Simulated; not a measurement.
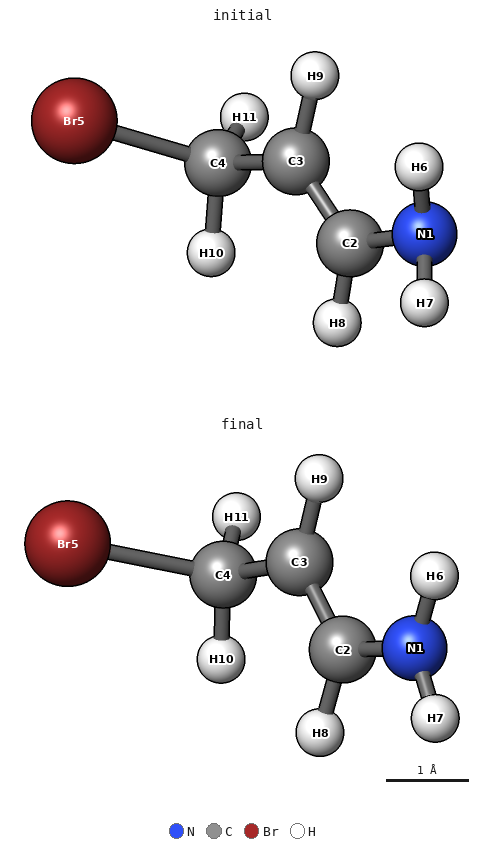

The structure of C3H6BrN before (top) and after (bottom) a relaxation, at one scale.

The picture is a ball-and-stick view, seen from a free direction.

The run prepares an end point of a later path (inversion) calculation, from a guessed geometry.

The calculation used RKS LDA/def2-SVP.

Input
```yaml
crystal:
  periodic: [false, false, false]
  atoms:
    - { symbol: "N", position_ang: [-0.7964, 1.1434, 1.5407] }
    - { symbol: C, position_ang: [-0.6691, 0.2274, 0.5683] }
    - { symbol: C, position_ang: [0.4595, -0.0828, -0.0356] }
    - { symbol: C, position_ang: [0.7106, -1.1459, -1.0511] }
    - { symbol: Br, position_ang: [1.2471, -0.3446, -2.7199] }
    - { symbol: H, position_ang: [-0.0902, 1.8847, 1.5811] }
    - { symbol: H, position_ang: [-1.7337, 1.6346, 1.5035] }
    - { symbol: H, position_ang: [-1.5482, -0.2746, 0.3063] }
    - { symbol: H, position_ang: [1.4036, 0.4568, 0.3093] }
    - { symbol: H, position_ang: [-0.2999, -1.6677, -1.251] }
    - { symbol: H, position_ang: [1.3821, -1.8882, -0.7311] }
basis:
  gaussian: { orbitals: def2-SVP }
hamiltonian:
  xc: lda
relax:
  f_tol: 0.015
  max_steps: 40
```

Command:
```bash
dft run input.yaml --threads 2 --pin off --max-ram 3072MiB --backend cpu --events-out ev --progress --plain --runs-dir out
```

Summarise the run.

Answer. After 9 geometry steps the energy has fallen by 10.6 kcal/mol. The largest force component goes from 3.9 to 0.007 eV/Å. The atom that moves furthest after the best rigid fit is H8 (0.23 Å). By element the largest moves are H 0.23 Å, Br 0.20 Å, N 0.19 Å, C 0.12 Å. Some distances before and after: C4–Br5 1.927 → 2.006 Å, C2–H8 1.046 → 1.108 Å, C4–H10 1.155 → 1.109 Å, N1–H7 1.059 → 1.018 Å. Among the angles between lasting bonds that change: H6–N1–H7 106.0° → 117.3°, Br5–C4–H11 112.3° → 102.1°, C2–N1–H7 112.0° → 120.8°. The run took 17 s on 2 threads of Arm Neoverse V1, with other jobs on the host, peak memory 0.15 GiB.
